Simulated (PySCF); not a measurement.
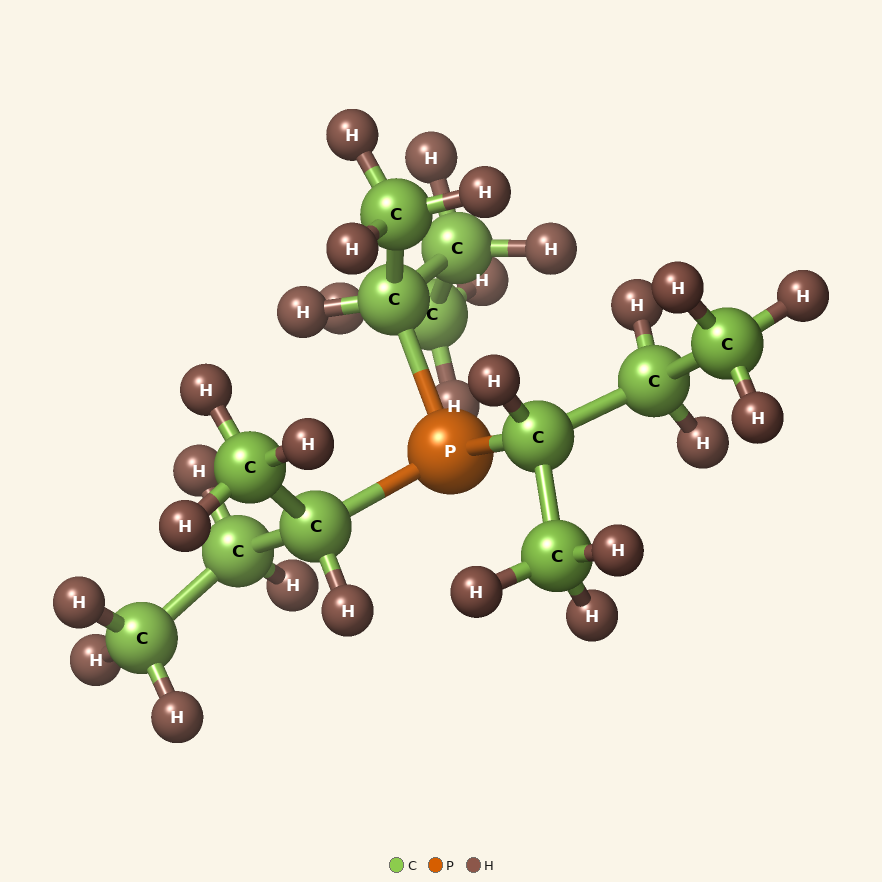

Computed geometry: GFN2-xTB optimisation. No frequency run is at hand to confirm it as a minimum. Method: KT3/pcSseg-1, gas phase (PySCF 2.14.0).

Predict the main results.

The species is C12H27P (`CC[C@H](C)P([C@@H](C)CC)[C@@H](C)CC`).
- dipole moment: 1.11 D
- HOMO energy (Kohn–Sham orbital): −5.10 eV
- LUMO energy (Kohn–Sham orbital): 0.23 eV
- HOMO–LUMO gap: 5.33 eV

The geometry is semi-empirical. Around P such bond lengths and angles can be off by a tenth of an ångström or more and by several degrees, and values that hang on the shape move with them.

Cost: the KT3/pcSseg-1 NMR shielding run behind this (40 atoms in its input) took 41 s on one thread of Arm Neoverse V1, with a peak memory of 0.62 GiB. The host was shared with other jobs, which can slow a run.
